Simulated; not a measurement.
# The band structure of 2H-TiI₂ bilayer, 2H (AA') in an electric field

2H-TiI₂ bilayer, 2H (AA'), a = 3.696 Å in the plane. Calculated with the PBE functional (a plane-wave cutoff of 420 eV and 12 × 12 × 1 k-points). The field stands at right angles to the layer. Each panel has its zero at its own valence-band top.

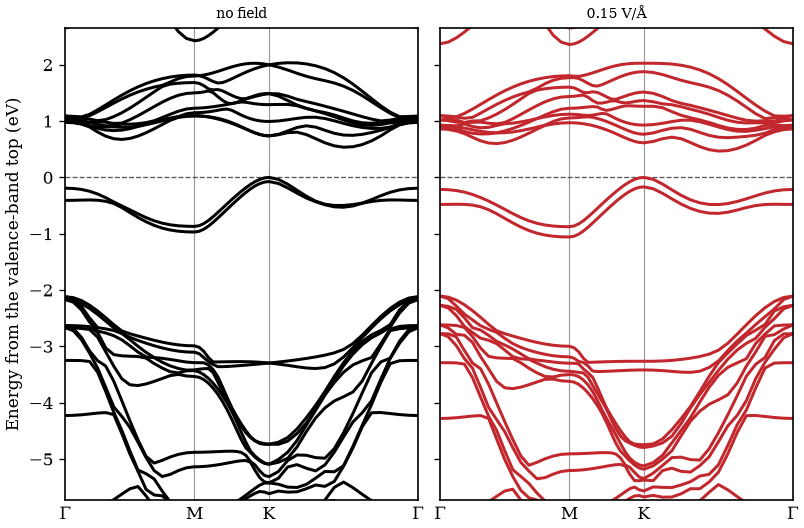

```
   field  gap on the path (eV)  smallest vertical gap (eV)  valence top                               conduction bottom
no field                  0.54                        0.74            K  between K and Γ (about 50 % of the way from K)
0.15 V/Å                  0.47                        0.61            K  between K and Γ (about 50 % of the way from K)
```

The gap on this path is largest with no field, 0.54 eV, and smallest with 0.15 V/Å, 0.47 eV. Spin–orbit coupling is left out.

Wall times of the underlying runs (PBE-D3(BJ), TiI2, 6 atoms, k-mesh 12×12×1, cutoff 420 eV), all on 4 threads of Intel Xeon Platinum 8488C (Sapphire Rapids), shared host:

| run | wall time |
| --- | --- |
| SCF, bands and DOS | 23 s |
| SCF and bands | 15 s |
